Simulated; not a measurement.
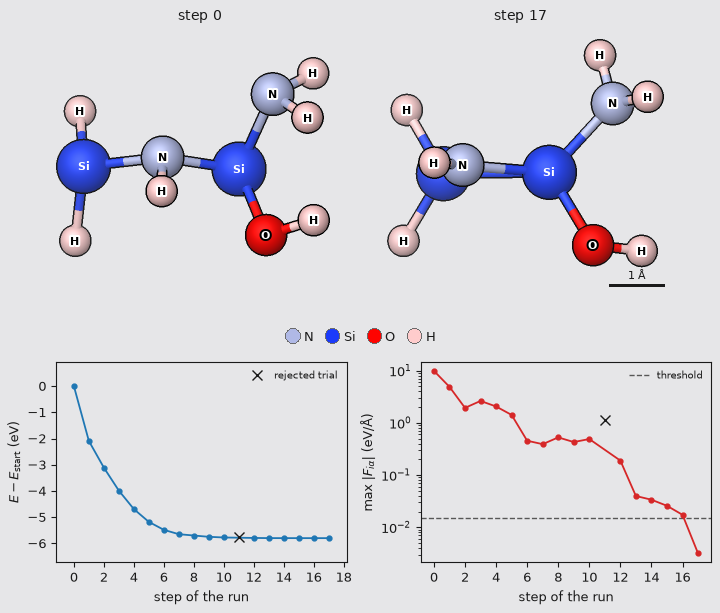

First and last geometry of a relaxation of Si2N2H6O, with the history of the run. Style: ball-and-stick. Shown at a tilt.

The run was meant to prepare an end point of a later path (inversion) calculation, from a guessed geometry; whether the relaxed structure still is that end point isn't judged here.

Theory: RKS PBE0-D4/def2-SVP.

Input
```yaml
crystal:
  periodic: [false, false, false]
  atoms:
    - { symbol: "N", position_ang: [1.2982, 0.7911, 1.0645] }
    - { symbol: Si, position_ang: [0.729, -0.5798, 0.2671] }
    - { symbol: O, position_ang: [-0.0715, -1.3893, 1.4686] }
    - { symbol: "N", position_ang: [-0.4793, 0.1753, -0.3236] }
    - { symbol: Si, position_ang: [-1.0878, 0.0872, -1.8383] }
    - { symbol: H, position_ang: [1.07905, 0.55307, 2.10459] }
    - { symbol: H, position_ang: [2.33401, 0.71727, 1.10785] }
    - { symbol: H, position_ang: [0.3785, -1.1879, 2.349] }
    - { symbol: H, position_ang: [-1.3041, -0.0252, 0.371] }
    - { symbol: H, position_ang: [-0.0615, 0.6019, -2.7407] }
    - { symbol: H, position_ang: [-1.4771, -1.2948, -2.1487] }
basis:
  gaussian: { orbitals: def2-SVP }
hamiltonian:
  xc: pbe0
  dispersion: d4
relax:
  f_tol: 0.015
  max_steps: 40
```

Run as
```bash
dft run input.yaml --threads 2 --pin off --max-ram 3072MiB --backend cpu --events-out ev --progress --plain --runs-dir out
```

### What do the curves and the structures tell?

It converged. The energy falls by 5.801 eV in 16 accepted moves (17 points after the start). Largest force component: 9.9 eV/Å at the start, 0.0032 eV/Å at the end. The line search rejected the trial step at point 11 of the run, counted from 0. The largest move after the best rigid fit is that of H9, 1.16 Å. By element the largest moves are H 1.16 Å, Si 0.84 Å, N 0.71 Å, O 0.26 Å. Some distances before and after: Si2–Si5 2.860 → 2.237 Å, Si2–N4 1.542 → 1.719 Å, N4–Si5 1.635 → 1.770 Å, N4–H9 1.097 → 1.014 Å. New bonds form: Si2–Si5 (2.86 → 2.24 Å). Bond angles that change, for instance: Si2–N4–Si5 128.3° → 79.7°, Si2–N4–H9 104.9° → 142.4°, N1–Si2–N4 92.7° → 125.2°. Cost: 32 s on 2 threads of Intel(R) Xeon(R) 6975P-C (Granite Rapids), on a shared host, peak memory 0.26 GiB.
